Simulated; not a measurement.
# Co5Si22 interface cell: levels of theory

Aim: for Co5Si22 interface cell, compare levels of theory; the runs are relaxing cell and atoms and single point.

Program: an electronic-structure code. Level of theory: DFT PBEsol, scalar-relativistic, plane waves, PAW, and further levels as typed in the inputs. These are calculated values, not measurements.

### 1 Starting point

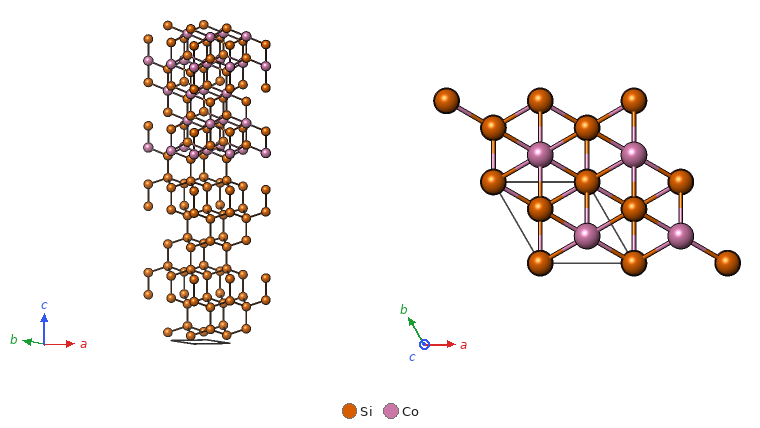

The starting structure, seen from the side (left, normal up) and from above (right) (silicon orange, cobalt pink). 2×2×1 cells are drawn. Atoms on the faces are drawn again on the opposite ones.

As a file:

```cif
data_structure
_symmetry_space_group_name_H-M 'P 1'
_symmetry_Int_Tables_number 1
_cell_length_a 3.8403
_cell_length_b 3.8403
_cell_length_c 35.0218
_cell_angle_alpha 90.000
_cell_angle_beta 90.000
_cell_angle_gamma 120.000
_cell_volume 447.30
loop_
_atom_site_label
_atom_site_type_symbol
_atom_site_fract_x
_atom_site_fract_y
_atom_site_fract_z
_atom_site_occupancy
Si1 Si 0.33333 0.66667 0.00000 1
Si2 Si 0.66667 0.33333 0.02238 1
Si3 Si 0.66667 0.33333 0.08953 1
Si4 Si 0.00000 0.00000 0.11192 1
Si5 Si 0.00000 0.00000 0.17906 1
Si6 Si 0.33333 0.66667 0.20145 1
Si7 Si 0.33333 0.66667 0.26860 1
Si8 Si 0.66667 0.33333 0.29098 1
Si9 Si 0.66667 0.33333 0.35813 1
Si10 Si 0.00000 0.00000 0.38051 1
Si11 Si 0.00000 0.00000 0.44766 1
Si12 Si 0.33333 0.66667 0.47005 1
Si13 Si 0.33333 0.66667 0.53715 1
Co1 Co 0.00000 0.00000 0.55913 1
Si14 Si 0.66667 0.33333 0.58112 1
Si15 Si 0.00000 0.00000 0.62509 1
Co2 Co 0.66667 0.33333 0.64708 1
Si16 Si 0.33333 0.66667 0.66906 1
Si17 Si 0.66667 0.33333 0.71304 1
Co3 Co 0.33333 0.66667 0.73502 1
Si18 Si 0.00000 0.00000 0.75701 1
Si19 Si 0.33333 0.66667 0.80098 1
Co4 Co 0.00000 0.00000 0.82297 1
Si20 Si 0.66667 0.33333 0.84495 1
Si21 Si 0.00000 0.00000 0.88893 1
Co5 Co 0.66667 0.33333 0.91091 1
Si22 Si 0.33333 0.66667 0.93290 1
```

### 2 Relaxing cell and atoms: Co5Si22 interface cell, no spin

File input.yaml:

```yaml
crystal:
  lattice:
    - [3.8402969286, 0.0, 0.0]
    - [-1.9201484643, 3.3257946983, 0.0]
    - [0.0, 0.0, 35.0218438878]
  atoms:
    - { symbol: Si, position: [0.3333333333, 0.6666666667, 0.0] }
    - { symbol: Si, position: [0.6666666667, 0.3333333333, 0.022383097] }
    - { symbol: Si, position: [0.6666666667, 0.3333333333, 0.0895323879] }
    - { symbol: Si, position: [0.0, 0.0, 0.1119154849] }
    - { symbol: Si, position: [0.0, 0.0, 0.1790647758] }
    - { symbol: Si, position: [0.3333333333, 0.6666666667, 0.2014478728] }
    - { symbol: Si, position: [0.3333333333, 0.6666666667, 0.2685971637] }
    - { symbol: Si, position: [0.6666666667, 0.3333333333, 0.2909802607] }
    - { symbol: Si, position: [0.6666666667, 0.3333333333, 0.3581295516] }
    - { symbol: Si, position: [0.0, 0.0, 0.3805126486] }
    - { symbol: Si, position: [0.0, 0.0, 0.4476619395] }
    - { symbol: Si, position: [0.3333333333, 0.6666666667, 0.4700450365] }
    - { symbol: Si, position: [0.3333333333, 0.6666666667, 0.5371460152] }
    - { symbol: Co, position: [0.0, 0.0, 0.5591322933] }
    - { symbol: Si, position: [0.6666666667, 0.3333333333, 0.5811185714] }
    - { symbol: Si, position: [0.0, 0.0, 0.6250911276] }
    - { symbol: Co, position: [0.6666666667, 0.3333333333, 0.6470774058] }
    - { symbol: Si, position: [0.3333333333, 0.6666666667, 0.6690636839] }
    - { symbol: Si, position: [0.6666666667, 0.3333333333, 0.7130362401] }
    - { symbol: Co, position: [0.3333333333, 0.6666666667, 0.7350225182] }
    - { symbol: Si, position: [0.0, 0.0, 0.7570087964] }
    - { symbol: Si, position: [0.3333333333, 0.6666666667, 0.8009813526] }
    - { symbol: Co, position: [0.0, 0.0, 0.8229676307] }
    - { symbol: Si, position: [0.6666666667, 0.3333333333, 0.8449539088] }
    - { symbol: Si, position: [0.0, 0.0, 0.8889264651] }
    - { symbol: Co, position: [0.6666666667, 0.3333333333, 0.9109127432] }
    - { symbol: Si, position: [0.3333333333, 0.6666666667, 0.9328990213] }
scf:
  occupations: { method: gaussian, width: 0.05 }
output:
  forces: true
  stress: true
  write_density: true
  write_potential: true
  elf: true
  volumetric_format: npy
kpoints:
  mp_grid: { grid: [8, 8, 1] }
hamiltonian:
  xc: pbesol
relax:
  f_tol: 0.015
  max_steps: 120
  cell: { fix: [a, b, angles] }
```

The run is started by

```console
dft run input.yaml --threads 4 --pin off --max-ram 11776MiB --backend cpu --events-out ev --progress --plain --runs-dir out
```

The program printed:

```text
Warning: RAYON_NUM_THREADS=4 ignored (pool sized by the plan → 4); use --threads N
Engine: dft, aarch64-unknown-linux-gnu
Pseudopotentials: kind: paw
Pseudopotential: Si, paw, valence charge 4, recommended cutoff 420 eV (normal), Si.paw
Pseudopotential: Co, paw, valence charge 17, recommended cutoff 420 eV (normal), Co.paw
Functional definition: PBEsol
  exchange = pbesol_x
  correlation = pbesol_c
Crystal: 27 atoms, lattice volume = 447.300 Å³
Basis set: ecut = 420 eV, 8709 PW (Γ), exchange–correlation on 54×54×480 points (8 copies of the dense FFT grid, shifted against one another)
Bands: 114, of which v1, the nominal top of the filled ones, is band 87 counted from 1 (86 counted from 0)
Symmetry: 12 space group operations
Space group: P-3m1 (ITA 164), of the structure as read, at distance tolerance 7.6e-5 Å
k-points: 10 of 64
Non-local potential: Si, projectors of the file, l = 0: 2, l = 1: 2, l = 2: 2
Non-local potential: Co, projectors of the file, l = 0: 3, l = 1: 2, l = 2: 3, l = 3: 1
PAW form: soft (Blöchl's): semilocal exchange-correlation on the pseudo side does not see the compensation charge
PAW frozen core: Si, regenerated for the run's functional, and the local potential with it (the file was generated under x = pbe(κ = 0.804, μ = 0.2195149727645171), c = pbe(β = 0.06672455060314922))
PAW frozen core: Co, regenerated for the run's functional, and the local potential with it (the file was generated under x = pbe(κ = 0.804, μ = 0.2195149727645171), c = pbe(β = 0.06672455060314922))
PAW one-centre angular grid: Si, 110 points (default); XC on 64 Gauss nodes
PAW one-centre angular grid: Co, 590 points (default); XC on 64 Gauss nodes
Initial density: superposition of atomic densities (neutral atoms: chi_scale 0, normalization atom), corrected by the library's trained network
Initial wavefunctions: pseudopotential atomic-orbital guess
Functional: x = pbesol(κ = 0.804, μ = 0.12345679012345678), c = pbesol(β = 0.046)
SCF iter   1: F=—  HF=-39144.269581 eV  |F-HF|=—  |Δ(HF+E_count)|=         —  Δρ=1.26e-2  dr2=2.63e0  ethr=1.77e-3  ⟨swp⟩=6.8  Hψ=5127  notcnv=0  defer=48
preconditioner: auto → Resta (q_TF=auto, 2.329 Å⁻¹)  ε∞=9.4  [insulator: Δε(μ)=0.050 eV  Ē_g=7.006 eV  σ=0.050 eV  W_gap=0.52  n_scr=114 (ndim 8)  ℏωp=20.2 eV  f_vac=0.000  D(μ)=11.77/eV (n_scr^D=102)  ε∞_Penn≈9.4]
SCF iter   2: F=—  HF=-39144.208492 eV  |F-HF|=—  |Δ(HF+E_count)|=   6.11e-2  Δρ=5.04e-3  dr2=6.91e-1  ethr=1.52e-3  ⟨swp⟩=1.4  Hψ=1329  notcnv=0  defer=69
preconditioner: auto → Kerker (q_TF=auto, 2.329 Å⁻¹)  [metal: Δε(μ)=0.013 eV  Ē_g=7.028 eV  σ=0.050 eV  W_gap=0.14  n_scr=114 (ndim 8)  ℏωp=20.2 eV  f_vac=0.000  D(μ)=13.88/eV (n_scr^D=116)]
SCF iter   3: F=—  HF=-39144.188059 eV  |F-HF|=—  |Δ(HF+E_count)|=   2.04e-2  Δρ=1.07e-3  dr2=1.37e-1  ethr=3.99e-4  ⟨swp⟩=1.9  Hψ=941  notcnv=0  defer=163
SCF iter   4: F=—  HF=-39144.184094 eV  |F-HF|=—  |Δ(HF+E_count)|=   3.97e-3  Δρ=3.88e-4  dr2=3.66e-2  ethr=7.89e-5  ⟨swp⟩=1.1  Hψ=928  notcnv=0  defer=182
SCF iter   5: F=—  HF=-39144.182540 eV  |F-HF|=—  |Δ(HF+E_count)|=   1.55e-3  Δρ=3.46e-4  dr2=1.16e-2  ethr=2.12e-5  ⟨swp⟩=1.2  Hψ=967  notcnv=0  defer=184
SCF iter   6: F=—  HF=-39144.182056 eV  |F-HF|=—  |Δ(HF+E_count)|=   4.83e-4  Δρ=3.02e-4  dr2=3.59e-3  ethr=6.68e-6  ⟨swp⟩=1.3  Hψ=1211  notcnv=0  defer=207
SCF iter   7: F=—  HF=-39144.181873 eV  |F-HF|=—  |Δ(HF+E_count)|=   1.84e-4  Δρ=2.43e-4  dr2=8.18e-4  ethr=2.07e-6  ⟨swp⟩=2.0  Hψ=1111  notcnv=0  defer=204
SCF iter   8: F=—  HF=-39144.181800 eV  |F-HF|=—  |Δ(HF+E_count)|=   7.30e-5  Δρ=1.52e-4  dr2=2.53e-4  ethr=4.73e-7  ⟨swp⟩=1.9  Hψ=1193  notcnv=0  defer=205
SCF iter   9: F=—  HF=-39144.181750 eV  |F-HF|=—  |Δ(HF+E_count)|=   4.93e-5  Δρ=6.78e-5  dr2=4.16e-5  ethr=1.46e-7  ⟨swp⟩=2.0  Hψ=1205  notcnv=0  defer=205
SCF iter  10: F=—  HF=-39144.182087 eV  |F-HF|=—  |Δ(HF+E_count)|=   3.37e-4  Δρ=3.84e-5  dr2=1.26e-5  ethr=2.40e-8  ⟨swp⟩=1.8  Hψ=1215  notcnv=0  defer=206
SCF iter  11: F=—  HF=-39144.182087 eV  |F-HF|=—  |Δ(HF+E_count)|=   6.64e-7  Δρ=4.89e-6  dr2=1.19e-6  ethr=7.27e-9  ⟨swp⟩=2.0  Hψ=1222  notcnv=0  defer=206
SCF iter  12: F=—  HF=-39144.182086 eV  |F-HF|=—  |Δ(HF+E_count)|=   6.22e-8  Δρ=8.29e-6  dr2=4.96e-7  ethr=6.86e-10  ⟨swp⟩=2.1  Hψ=1321  notcnv=0  defer=206
SCF iter  13: F=-39144.182086 eV  HF=-39144.182086 eV  |F-HF|=5.28e-8  |Δ(HF+E_count)|=   2.98e-8  Δρ=2.66e-6  dr2=6.47e-8  ethr=5.78e-11  ⟨swp⟩=7.1  Hψ=6941  notcnv=0
SCF 1 converged in 13 iterations: F = -39144.182086 eV  dr2 = 6.47e-8
relax step   1: F+E_penalty+E_count = -39144.18208641 eV  Δ(F+E_penalty+E_count) = +0.000e0 eV  max|allowed force component| = 1.081e0 eV/Å  Δτ_max = 0.0000 Å  P = -4.003 GPa  Ω = 447.300 Å³  fix = [a, b, alpha, beta, gamma]  reactions: a -4.328, b -4.328 GPa  (13 SCF iters, dr2 threshold 1.00e-7 eV, accepted)
[... 20 lines left out ...]
relax step   2: F+E_penalty+E_count = -39144.58348587 eV  Δ(F+E_penalty+E_count) = -4.014e-1 eV  max|allowed force component| = 6.290e-1 eV/Å  Δτ_max = 0.1353 Å  P = -2.344 GPa  Ω = 442.086 Å³  energy of the carried Pulay correction = +1.595e-3 eV  fix = [a, b, alpha, beta, gamma]  reactions: a -2.766, b -2.766 GPa  (13 SCF iters, dr2 threshold 2.70e-6 eV, accepted)
[... 27 lines left out ...]
relax step   4: F+E_penalty+E_count = -39144.74587748 eV  Δ(F+E_penalty+E_count) = -4.098e-2 eV  max|allowed force component| = 2.095e-1 eV/Å  Δτ_max = 0.0470 Å  P = -0.921 GPa  Ω = 438.113 Å³  energy of the carried Pulay correction = +2.823e-3 eV  fix = [a, b, alpha, beta, gamma]  reactions: a -1.338, b -1.338 GPa  (7 SCF iters, dr2 threshold 2.70e-6 eV, accepted)
[... 21 lines left out ...]
relax step   6: F+E_penalty+E_count = -39144.75100956 eV  Δ(F+E_penalty+E_count) = -2.322e-3 eV  max|allowed force component| = 1.793e-2 eV/Å  Δτ_max = 0.0091 Å  P = -0.899 GPa  Ω = 438.098 Å³  energy of the carried Pulay correction = +2.827e-3 eV  fix = [a, b, alpha, beta, gamma]  reactions: a -1.375, b -1.375 GPa  (6 SCF iters, dr2 threshold 5.12e-7 eV, accepted)
[... 24 lines left out ...]
relax step   8: F+E_penalty+E_count = -39144.74890100 eV  Δ(F+E_penalty+E_count) = +2.211e-3 eV  max|allowed force component| = 4.483e-3 eV/Å  Δτ_max = 0.0000 Å  P = -0.934 GPa  Ω = 438.244 Å³  fix = [a, b, alpha, beta, gamma]  reactions: a -1.394, b -1.394 GPa  stress off target by 1.57e-2 GPa on what of the cell is left free  SCF on the basis re-selected at this cell (its energy is not comparable with the rows above)  (7 SCF iters)
[... 1 line left out ...]
SCF converged after 7 iterations
Free energy (F): -39144.748901 eV
Harris-Foulkes:  -39144.748901 eV  (|F-HF|=1.16e-10)
Internal energy: -39144.744795 eV  (E = F + TS)
E sigma→0 (E₀):  -39144.746848 eV
Entropy (-TS):   -0.004106 eV (-0.152 meV/atom)
Fermi energy:    9.007944 eV
--- Per-component energies (eV) ---
  E_band       = -1716.864487
  E_kinetic    = 3222.514920
  E_local      = -120853.429361  (includes V_loc(G=0)·N_el)
  E_nonlocal   = 2837.052420
  E_hartree    = 58836.527541
  E_xc         = -2015.253327
  E_vxc        = -2084.596959  (∫ρ·V_xc dr)
  E_paw        = -18398.761940  (= ΣΔE_a)
  E_vpaw       = -2511.462365  (= ΣTr[D̂ρ^β])
  E_aug_tail   = 0.000497  (compensation charges beyond the density's cutoff)
  E_ewald      = 37224.968026
  E_core_change = 1.636431  (= ΣΔE_core)
  E_smearing   = -0.004106  (= −TS)
  E_closure    = 0.000000  (closes the sum)
  Σ components = -39144.748901   (vs F -39144.748901, Δ=0.00e0)
--- Forces (eV/Å), atoms counted from 1 ---
  atom   1  Si     0.00000000    -0.00000000    -0.00006908
  atom   2  Si    -0.00000000     0.00000000     0.00025020
  atom   3  Si     0.00000000    -0.00000000     0.00000112
  atom   4  Si     0.00000000     0.00000000    -0.00028746
  atom   5  Si     0.00000000    -0.00000000    -0.00019918
  atom   6  Si     0.00000000     0.00000000     0.00067443
  atom   7  Si     0.00000000    -0.00000000    -0.00067443
  atom   8  Si     0.00000000     0.00000000     0.00019918
  atom   9  Si     0.00000000    -0.00000000     0.00028746
  atom  10  Si     0.00000000     0.00000000    -0.00000112
  atom  11  Si    -0.00000000    -0.00000000    -0.00025020
  atom  12  Si     0.00000000     0.00000000     0.00006908
  atom  13  Si    -0.00000000     0.00000000    -0.00269325
  atom  14  Co     0.00000000     0.00000000     0.00045882
  atom  15  Si    -0.00000000    -0.00000000     0.00243243
  atom  16  Si     0.00000000     0.00000000     0.00448315
  atom  17  Co     0.00000000    -0.00000000    -0.00391258
  atom  18  Si    -0.00000000    -0.00000000    -0.00122505
  atom  19  Si     0.00000000     0.00000000     0.00002067
  atom  20  Co     0.00000000     0.00000000     0.00000000
  atom  21  Si    -0.00000000    -0.00000000    -0.00002067
  atom  22  Si    -0.00000000     0.00000000     0.00122505
  atom  23  Co     0.00000000     0.00000000     0.00391258
  atom  24  Si     0.00000000    -0.00000000    -0.00448315
  atom  25  Si     0.00000000     0.00000000    -0.00243243
  atom  26  Co    -0.00000000    -0.00000000    -0.00045882
  atom  27  Si     0.00000000    -0.00000000     0.00269325
  max |Σ_I F_I| component: 3.24e-17 eV/Å
--- Stress (GPa, compression-positive) ---
       -1.393587      -0.000000      -0.000000
        0.000000      -1.393587      -0.000000
       -0.000000      -0.000000      -0.015708
  P = ⅓ Tr σ = -0.9343 GPa (-9.343 kbar)
--- Band table (eV; the first three rows and the last of 10) ---
[... 4 lines left out ...]
--- Relaxed structure (7 steps of the walk, 7 accepted, 1 SCFs on fresh bases) ---
  F+E_penalty+E_count = -39144.74890100 eV   max|allowed force component| = 4.483e-3 eV/Å   (the final SCF, on the basis selected at the relaxed cell)
  cell:  # Å, volume = 438.2436 Å³
    - [3.8402969286329354, 3.164696043913203e-95, -2.7581016419521275e-80]
    - [-1.9201484643164677, 3.3257946982714772, 1.9497505585654639e-81]
    - [-2.515269181685845e-79, -1.2468754195469615e-79, 34.31273462447872]
  atoms:
    - { symbol: Si, position: [0.3333333333333333, 0.6666666666666666, -0.0049558975207243] }
    - { symbol: Si, position: [0.6666666666666666, 0.3333333333333333, 0.017833724782083428] }
    - { symbol: Si, position: [0.6666666666666666, 0.3333333333333333, 0.0864584481221166] }
    - { symbol: Si, position: [-1.7378737432448966e-18, -2.6677845317961797e-32, 0.10934079429045124] }
    - { symbol: Si, position: [-7.892701196919536e-19, -1.2026902606939507e-32, 0.1778954581906298] }
    - { symbol: Si, position: [0.3333333333333333, 0.6666666666666666, 0.20074928051001148] }
    - { symbol: Si, position: [0.3333333333333333, 0.6666666666666666, 0.26929575597887745] }
    - { symbol: Si, position: [0.6666666666666666, 0.3333333333333333, 0.292149578298259] }
    - { symbol: Si, position: [0.6666666666666666, 0.3333333333333333, 0.36070424219843766] }
    - { symbol: Si, position: [2.074858707434383e-18, 3.17518973240469e-32, 0.38358658836677234] }
    - { symbol: Si, position: [3.070751298757258e-18, 5.383477925077859e-32, 0.4522113117068055] }
    - { symbol: Si, position: [0.3333333333333333, 0.6666666666666666, 0.47500093400961324] }
    - { symbol: Si, position: [0.3333333333333333, 0.6666666666666666, 0.5438869025854329] }
    - { symbol: Co, position: [2.4294108627975184e-18, 1.2795812577294667e-31, 0.5627315083386887] }
    - { symbol: Si, position: [0.6666666666666666, 0.3333333333333333, 0.5794491878712428] }
    - { symbol: Si, position: [1.943436010102478e-18, 1.381500859197448e-31, 0.6279703623725841] }
    - { symbol: Co, position: [0.6666666666666666, 0.3333333333333333, 0.646587641845461] }
    - { symbol: Si, position: [0.3333333333333333, 0.6666666666666666, 0.6684392020908868] }
    - { symbol: Si, position: [0.6666666666666666, 0.3333333333333333, 0.7142241713768669] }
    - { symbol: Co, position: [0.3333333333333333, 0.6666666666666666, 0.7350225182444443] }
    - { symbol: Si, position: [-8.018340461177592e-19, 2.2572839624366344e-33, 0.755820865112022] }
    - { symbol: Si, position: [0.3333333333333333, 0.6666666666666666, 0.8016058343980021] }
    - { symbol: Co, position: [3.305825973831325e-19, -7.279260439125855e-32, 0.8234573946434278] }
    - { symbol: Si, position: [0.6666666666666666, 0.3333333333333333, 0.8420746741163048] }
    - { symbol: Si, position: [1.1268063773868645e-18, -1.163400704730323e-31, 0.890595848617646] }
    - { symbol: Co, position: [0.6666666666666666, 0.3333333333333333, 0.9073135281502004] }
    - { symbol: Si, position: [0.3333333333333333, 0.6666666666666666, 0.9261581339034556] }
```

Wall time 97 s (4 threads of Arm Neoverse V1, shared host); peak memory 1.7 GiB.

The steps of the relaxation:

| step | E - E(step 1) (eV/cell) | largest force component (eV/Å) | pressure (GPa) | volume (Å³) |
| --- | --- | --- | --- | --- |
| 1 | 0.0000 | 1.0809 | -4.00 | 447.30 |
| 2 | -0.4014 | 0.6290 | -2.34 | 442.09 |
| 3 | -0.5228 | 0.6291 | -0.68 | 437.09 |
| 4 | -0.5638 | 0.2095 | -0.92 | 438.11 |
| 5 | -0.5666 | 0.0905 | -0.99 | 438.56 |
| 6 | -0.5689 | 0.0179 | -0.90 | 438.10 |
| 7 | -0.5690 | 0.0044 | -0.92 | 438.24 |
| 8 | -0.5668 | 0.0045 | -0.93 | 438.24 |

Step 1 is the start. Step 8 repeats the geometry before it on a plane-wave basis chosen anew for that cell, so its energy need not be comparable with the rows above.

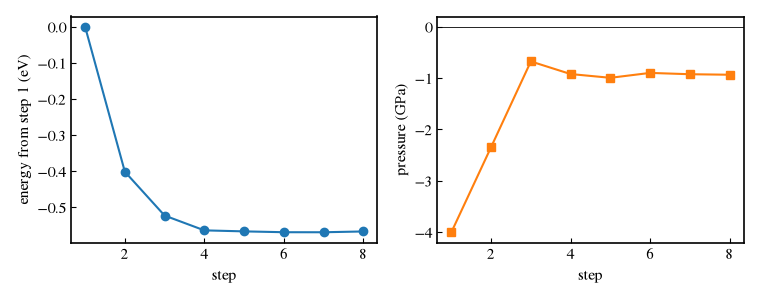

Energy and pressure along the relaxation.

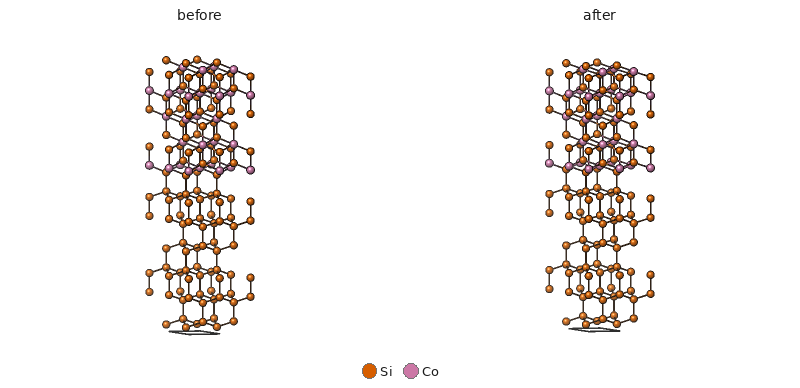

The structure before (left) and after (right) the relaxation, drawn at the same scale.

|  | before | after | change |
| --- | --- | --- | --- |
| a (Å) | 3.840 | 3.840 | 0.0 % |
| b (Å) | 3.840 | 3.840 | 0.0 % |
| c (Å) | 35.022 | 34.313 | -2.0 % |
| volume (Å³/atom) | 16.57 | 16.23 | -2.0 % |
| shortest distance (Å) | 2.310 | 2.239 | -3.1 % |
| space group (0.01 Å) | P-3m1 | P-3m1 | same |

The run keeps the 12 symmetry operations of the start, so it could not have lowered the symmetry.

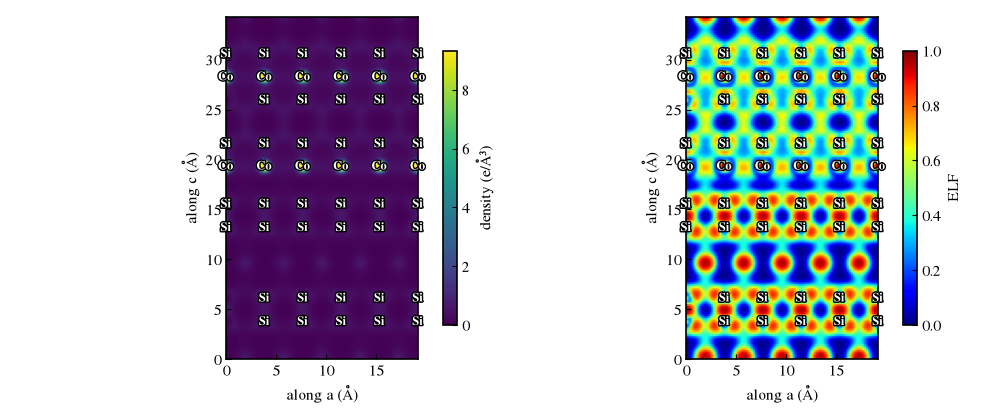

Density (left) and ELF (right) in a lattice plane of the grid's cell (edges 3.84 and 34.31 Å, at 0.000 of the third edge), which holds Si and Co. Only atoms in the plane are labelled; the density scale stops at 9.33 e/Å³. Both are smooth fields of the valence electrons: close to the nuclei they are not physical.

Outside the cores ELF peaks at 0.95 on the Si–Si line, 1.2 Å from Si; 0.76 on the Si–Co line, 0.8 Å from Si; 0.72 beside Si, off the lines to its neighbours, 0.9 Å from Si.

[end of part 1 of 2]
